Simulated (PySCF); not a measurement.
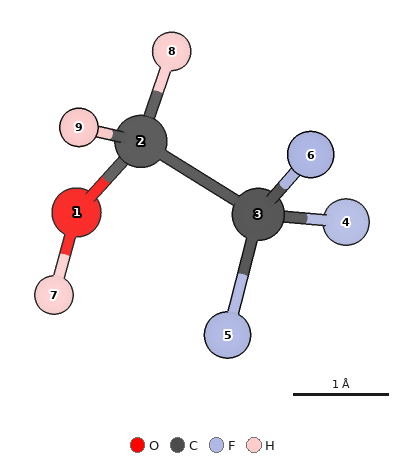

Figure 1. The input geometry (ball-and-stick view, seen at a tilt; atoms are numbered from 1 in the order of the input). Bond lengths as drawn: C–C 1.53 Å, C–F 1.29 to 1.38 Å, C–H 1.09 to 1.10 Å, C–O 1.44 Å and H–O 0.95 Å.

**Geometry relaxation of C2H3F3O (charge +1) (part 1 of 3)**

The run: geometry relaxation of C2H3F3O, charge +1, multiplicity 2. Method and program: HF/6-31G*, UHF (PySCF 2.14.0).

The atoms were displaced at random from an optimised geometry. The geometry is that of the parent species in another charge or spin state. Figures and captions count atoms from 1; the log counts them from 0 in places.

**What the program printed**
```
#|     Arguments passed to driver run_optimizer():      |#
customengine              <pyscf.geomopt.geometric_solver.PySCFEngine object>
maxiter                   80
----------------------------------------------------------
Custom engine selected.
Bonds will be generated from interatomic distances less than 1.20 times sum of covalent radii
27 internal coordinates being used (instead of 27 Cartesians)
Internal coordinate system (atoms numbered from 1):
Distance 1-2
Distance 1-7
Distance 2-3
Distance 2-8
Distance 2-9
Distance 3-4
Distance 3-5
Distance 3-6
Angle 2-1-7
Angle 1-2-3
Angle 1-2-8
Angle 1-2-9
Angle 3-2-8
Angle 3-2-9
Angle 8-2-9
Angle 2-3-4
Angle 2-3-5
Angle 2-3-6
Angle 4-3-5
Angle 4-3-6
Angle 5-3-6
Dihedral 7-1-2-3
Dihedral 7-1-2-8
Dihedral 7-1-2-9
Dihedral 1-2-3-4
Dihedral 1-2-3-5
Dihedral 1-2-3-6
Dihedral 8-2-3-4
Dihedral 8-2-3-5
Dihedral 8-2-3-6
Dihedral 9-2-3-4
Dihedral 9-2-3-5
Dihedral 9-2-3-6
Translation-X 1-9
Translation-Y 1-9
Translation-Z 1-9
Rotation-A 1-9
Rotation-B 1-9
Rotation-C 1-9
<class 'geometric.internal.Distance'> : 8
<class 'geometric.internal.Angle'> : 13
<class 'geometric.internal.Dihedral'> : 12
<class 'geometric.internal.TranslationX'> : 1
<class 'geometric.internal.TranslationY'> : 1
<class 'geometric.internal.TranslationZ'> : 1
<class 'geometric.internal.RotationA'> : 1
<class 'geometric.internal.RotationB'> : 1
<class 'geometric.internal.RotationC'> : 1
> ===== Optimization Info: ====
> Job type: Energy minimization
> Maximum number of optimization cycles: 80
> Initial / maximum trust radius (Angstrom): 0.100 / 0.300
> Convergence Criteria:
> Will converge when all 5 criteria are reached:
>  |Delta-E| < 1.00e-06
>  RMS-Grad  < 3.00e-04
>  Max-Grad  < 4.50e-04
>  RMS-Disp  < 1.20e-03
>  Max-Disp  < 1.80e-03
> === End Optimization Info ===

Geometry optimization cycle 1
Cartesian coordinates (Angstrom)
 Atom        New coordinates             dX        dY        dZ
   O   0.306329  -1.514902  -0.527663   -0.000000  0.000000  0.000000
   C   0.109182  -0.528481   0.505956    0.000000  0.000000  0.000000
   C  -0.367086   0.781934  -0.118380    0.000000 -0.000000  0.000000
   F  -1.547525   0.716066  -0.622160    0.000000  0.000000  0.000000
   F   0.510410   1.232003  -1.082554    0.000000  0.000000  0.000000
   F  -0.421760   1.731527   0.822983    0.000000  0.000000  0.000000
   H   0.922725  -1.210588  -1.183105    0.000000  0.000000  0.000000
   H  -0.664374  -0.887431   1.179151    0.000000  0.000000  0.000000
   H   1.044886  -0.328844   1.038586    0.000000  0.000000  0.000000

WARN: Mole.unit (angstrom) is changed to Bohr

WARN: HOMO -0.34436815983966 >= LUMO -0.34436815983966

converged SCF energy = -450.269154514025  <S^2> = 0.760114  2S+1 = 2.0100886
--------------- SecondOrderUHF_Scanner gradients ---------------
         x                y                z
0 O     0.0135268106     0.0065918308    -0.0251063876
1 C     0.0153680602    -0.0207288424    -0.0221902337
2 C    -0.0218113682    -0.0776304519     0.0107621333
3 F     0.0070004100     0.0170288884     0.0131731862
4 F     0.0278980148     0.0325823918    -0.0333865384
5 F    -0.0132258701     0.0341830039     0.0124029996
6 H    -0.0217348235    -0.0082690459     0.0281450479
7 H    -0.0071463689     0.0058672275     0.0064229152
8 H     0.0001251352     0.0103749977     0.0097768773
----------------------------------------------
cycle 1: E = -450.269154514  dE = -450.269  norm(grad) = 0.123533
Step    0 : Gradient = 4.118e-02/8.135e-02 (rms/max) Energy = -450.2691545140
Hessian Eigenvalues: 2.30000e-02 2.30000e-02 5.00000e-02 ... 5.76017e-01 5.77222e-01 7.14968e-01

Geometry optimization cycle 2
Cartesian coordinates (Angstrom)
 Atom        New coordinates             dX        dY        dZ
   O   0.314528  -1.436295  -0.516262    0.008199  0.078607  0.011401
   C   0.070796  -0.477847   0.537593   -0.038386  0.050634  0.031637
   C  -0.388855   0.816453  -0.114236   -0.021769  0.034519  0.004144
   F  -1.548407   0.664350  -0.668920   -0.000882 -0.051716 -0.046760
   F   0.514386   1.070015  -1.047963    0.003976 -0.161988  0.034591
   F  -0.359346   1.720737   0.829588    0.062414 -0.010790  0.006605
   H   0.917899  -1.116212  -1.223190   -0.004826  0.094376 -0.040085
   H  -0.660913  -0.910356   1.196989    0.003461 -0.022925  0.017838
   H   1.032699  -0.339562   1.019214   -0.012187 -0.010718 -0.019372
converged SCF energy = -450.280023121663  <S^2> = 0.76001116  2S+1 = 2.0099862
--------------- SecondOrderUHF_Scanner gradients ---------------
         x                y                z
0 O    -0.0029673105     0.0101979528     0.0028621909
1 C     0.0056512291     0.0012056211    -0.0117631819
2 C    -0.0217108148     0.0063393688    -0.0120543394
3 F     0.0052356372    -0.0091842214    -0.0015320088
4 F     0.0037740401    -0.0105494533     0.0038949863
5 F     0.0092974590     0.0004173078     0.0155717036
6 H     0.0018104696    -0.0020741824     0.0008608418
7 H    -0.0001900972     0.0032632278     0.0015408472
8 H    -0.0009006124     0.0003843787     0.0006189605
----------------------------------------------
cycle 2: E = -450.280023122  dE = -0.0108686  norm(grad) = 0.0394492
Step    1 : Displace = 8.266e-02/1.657e-01 (rms/max) Trust = 1.000e-01 (=) Grad = 1.315e-02/2.563e-02 (rms/max) E (change) = -450.2800231217 (-1.087e-02) Quality = 0.794
Hessian Eigenvalues: 2.26788e-02 2.30253e-02 5.00000e-02 ... 5.48685e-01 5.86193e-01 7.12869e-01

Geometry optimization cycle 3
Cartesian coordinates (Angstrom)
 Atom        New coordinates             dX        dY        dZ
   O   0.328956  -1.463746  -0.498365    0.014428 -0.027452  0.017897
   C   0.073391  -0.491661   0.552885    0.002595 -0.013814  0.015292
   C  -0.372130   0.820202  -0.112788    0.016724  0.003749  0.001448
   F  -1.538438   0.697119  -0.667366    0.009969  0.032769  0.001554
   F   0.498803   1.121700  -1.055285   -0.015583  0.051686 -0.007322
   F  -0.385744   1.746424   0.792008   -0.026398  0.025687 -0.037580
   H   0.900888  -1.125802  -1.228943   -0.017011 -0.009590 -0.005753
   H  -0.651783  -0.947639   1.201785    0.009129 -0.037283  0.004795
   H   1.038845  -0.365313   1.028883    0.006146 -0.025752  0.009670
converged SCF energy = -450.282190154258  <S^2> = 0.76009698  2S+1 = 2.0100716
--------------- SecondOrderUHF_Scanner gradients ---------------
         x                y                z
0 O    -0.0055974332     0.0033774291     0.0054869861
1 C     0.0018894884    -0.0050185966     0.0004920287
2 C    -0.0032234667    -0.0025074972    -0.0019335036
3 F     0.0064027164     0.0033033950     0.0000969879
4 F    -0.0047285655     0.0027148916     0.0011642760
5 F     0.0006269814    -0.0009046650    -0.0028127567
6 H     0.0040578841     0.0001909080    -0.0013682641
7 H     0.0019724401    -0.0009939625     0.0001895648
8 H    -0.0014000450    -0.0001619025    -0.0013153191
----------------------------------------------
cycle 3: E = -450.282190154  dE = -0.00216703  norm(grad) = 0.0155368
Step    2 : Displace = 3.594e-02/5.428e-02 (rms/max) Trust = 1.414e-01 (+) Grad = 5.179e-03/8.535e-03 (rms/max) E (change) = -450.2821901543 (-2.167e-03) Quality = 0.853
Hessian Eigenvalues: 2.06268e-02 2.30115e-02 5.00000e-02 ... 5.65196e-01 5.81914e-01 7.29939e-01

Geometry optimization cycle 4
Cartesian coordinates (Angstrom)
 Atom        New coordinates             dX        dY        dZ
   O   0.341499  -1.465474  -0.499355    0.012543 -0.001727 -0.000990
   C   0.076234  -0.489276   0.557015    0.002843  0.002385  0.004131
   C  -0.364856   0.818826  -0.111214    0.007274 -0.001376  0.001574
   F  -1.535747   0.678231  -0.662037    0.002692 -0.018888  0.005328
   F   0.519296   1.106341  -1.050464    0.020493 -0.015359  0.004820
   F  -0.395045   1.751403   0.787548   -0.009301  0.004979 -0.004461
   H   0.870037  -1.107190  -1.249055   -0.030851  0.018612 -0.020112
   H  -0.658581  -0.942194   1.198963   -0.006797  0.005445 -0.002821
   H   1.039950  -0.359385   1.041414    0.001104  0.005929  0.012531
converged SCF energy = -450.282704035418  <S^2> = 0.76003397  2S+1 = 2.0100089
--------------- SecondOrderUHF_Scanner gradients ---------------
         x                y                z
0 O    -0.0034078351     0.0014704775     0.0004305906
1 C     0.0004015852    -0.0045650570    -0.0000275760
2 C    -0.0002707168     0.0006068136    -0.0024307667
3 F     0.0013017152     0.0008471018     0.0021256241
4 F     0.0005457537     0.0006884607    -0.0001614842
5 F    -0.0014292538    -0.0002231314    -0.0004374676
6 H     0.0022171819    -0.0003424190     0.0002623036
7 H     0.0005808400    -0.0001045290     0.0005580351
8 H     0.0000607297     0.0016222828    -0.0003192588
----------------------------------------------
cycle 4: E = -450.282704035  dE = -0.000513881  norm(grad) = 0.00773461
Step    3 : Displace = 1.952e-02/4.121e-02 (rms/max) Trust = 2.000e-01 (+) Grad = 2.578e-03/4.583e-03 (rms/max) E (change) = -450.2827040354 (-5.139e-04) Quality = 1.315
Hessian Eigenvalues: 1.08545e-02 2.30206e-02 5.00000e-02 ... 5.61703e-01 5.83434e-01 7.06580e-01

Geometry optimization cycle 5
Cartesian coordinates (Angstrom)
 Atom        New coordinates             dX        dY        dZ
   O   0.369578  -1.464696  -0.491495    0.028079  0.000778  0.007860
   C   0.080946  -0.484119   0.566834    0.004712  0.005157  0.009818
   C  -0.358921   0.815461  -0.107247    0.005935 -0.003365  0.003968
   F  -1.527066   0.658144  -0.671503    0.008680 -0.020087 -0.009465
   F   0.533312   1.088613  -1.043346    0.014016 -0.017728  0.007118
   F  -0.398580   1.759685   0.777892   -0.003535  0.008283 -0.009656
   H   0.815289  -1.076549  -1.276591   -0.054748  0.030641 -0.027536
   H  -0.662642  -0.943097   1.195067   -0.004062 -0.000903 -0.003896
   H   1.040871  -0.362159   1.063203    0.000922 -0.002774  0.021789
converged SCF energy = -450.283106286686  <S^2> = 0.75992272  2S+1 = 2.0098982
--------------- SecondOrderUHF_Scanner gradients ---------------
         x                y                z
0 O    -0.0011306502    -0.0001793374    -0.0033701891
1 C     0.0001669558    -0.0014411655     0.0006058087
2 C     0.0019874280     0.0022678833    -0.0004912485
3 F    -0.0024303566    -0.0009358351    -0.0001380020
4 F     0.0005973662    -0.0013721676     0.0012922017
5 F    -0.0006392348     0.0002450580     0.0003750898
6 H     0.0006610053    -0.0006062519     0.0017366927
7 H    -0.0001855706     0.0005752148     0.0001279861
8 H     0.0009730569     0.0014466015    -0.0001383394
----------------------------------------------
cycle 5: E = -450.283106287  dE = -0.000402251  norm(grad) = 0.00656172
Step    4 : Displace = 2.900e-02/6.831e-02 (rms/max) Trust = 2.828e-01 (+) Grad = 2.187e-03/3.559e-03 (rms/max) E (change) = -450.2831062867 (-4.023e-04) Quality = 1.407
Hessian Eigenvalues: 4.88383e-03 2.30330e-02 5.00000e-02 ... 5.82220e-01 5.91446e-01 8.09016e-01

Geometry optimization cycle 6
Cartesian coordinates (Angstrom)
 Atom        New coordinates             dX        dY        dZ
   O   0.410783  -1.462947  -0.475144    0.041205  0.001749  0.016351
   C   0.086648  -0.477160   0.575996    0.005702  0.006959  0.009162
   C  -0.350773   0.813408  -0.106808    0.008149 -0.002053  0.000439
   F  -1.514442   0.641736  -0.681803    0.012624 -0.016408 -0.010301
   F   0.545233   1.086878  -1.042604    0.011921 -0.001736  0.000742
   F  -0.403475   1.763059   0.770086   -0.004895  0.003374 -0.007806
   H   0.745214  -1.057846  -1.305703   -0.070075  0.018703 -0.029112
   H  -0.663551  -0.949949   1.187260   -0.000908 -0.006852 -0.007807
   H   1.037149  -0.365894   1.091535   -0.003722 -0.003736  0.028332
converged SCF energy = -450.283370523019  <S^2> = 0.75987534  2S+1 = 2.0098511
--------------- SecondOrderUHF_Scanner gradients ---------------
         x                y                z
0 O     0.0004915908    -0.0017120225    -0.0038317307
1 C    -0.0019155405     0.0024815911     0.0023328690
2 C     0.0026535989     0.0017307348     0.0016595966
3 F    -0.0035257620    -0.0015598017    -0.0008871419
4 F     0.0017890384    -0.0006211792    -0.0003985038
5 F    -0.0003488434    -0.0005615155     0.0001959435
6 H    -0.0001208446    -0.0000713403     0.0016854678
7 H    -0.0000313444     0.0001277433    -0.0001797166
8 H     0.0010081067     0.0001857900    -0.0005767841
----------------------------------------------
cycle 6: E = -450.283370523  dE = -0.000264236  norm(grad) = 0.00837146
Step    5 : Displace = 3.337e-02/7.799e-02 (rms/max) Trust = 3.000e-01 (+) Grad = 2.790e-03/4.225e-03 (rms/max) E (change) = -450.2833705230 (-2.642e-04) Quality = 1.214
Hessian Eigenvalues: 3.84246e-03 2.31055e-02 5.00000e-02 ... 5.79194e-01 5.88828e-01 7.75514e-01

Geometry optimization cycle 7
Cartesian coordinates (Angstrom)
 Atom        New coordinates             dX        dY        dZ
   O   0.431582  -1.462648  -0.466364    0.020800  0.000299  0.008780
   C   0.091059  -0.475683   0.576250    0.004411  0.001477  0.000254
   C  -0.349764   0.813515  -0.106652    0.001009  0.000107  0.000156
   F  -1.509777   0.642948  -0.685519    0.004666  0.001212 -0.003716
   F   0.543378   1.091730  -1.042690   -0.001856  0.004852 -0.000086
   F  -0.403937   1.764116   0.769942   -0.000462  0.001057 -0.000144
   H   0.719983  -1.064627  -1.318560   -0.025231 -0.006781 -0.012857
   H  -0.662585  -0.953731   1.180303    0.000966 -0.003782 -0.006957
   H   1.032847  -0.364336   1.106105   -0.004302  0.001558  0.014570
converged SCF energy = -450.283470965669  <S^2> = 0.75987484  2S+1 = 2.0098506
--------------- SecondOrderUHF_Scanner gradients ---------------
         x                y                z
0 O     0.0005545659    -0.0018128856    -0.0024427018
1 C    -0.0008592747     0.0024579636     0.0019364851
2 C     0.0009773863     0.0002875297     0.0017882213
3 F    -0.0013753253    -0.0006025409    -0.0011131616
4 F     0.0003413124    -0.0002244849    -0.0001077067
5 F    -0.0000251592     0.0000063641    -0.0000912838
6 H    -0.0000515300     0.0000085407     0.0006364258
7 H    -0.0000588437     0.0001421182    -0.0001592141
8 H     0.0004968681    -0.0002626049    -0.0004470642
```

The PySCF run behind this (9 atoms in its input) took 3.9 min of wall time on one thread of Arm Neoverse V1. The host was shared with other jobs.
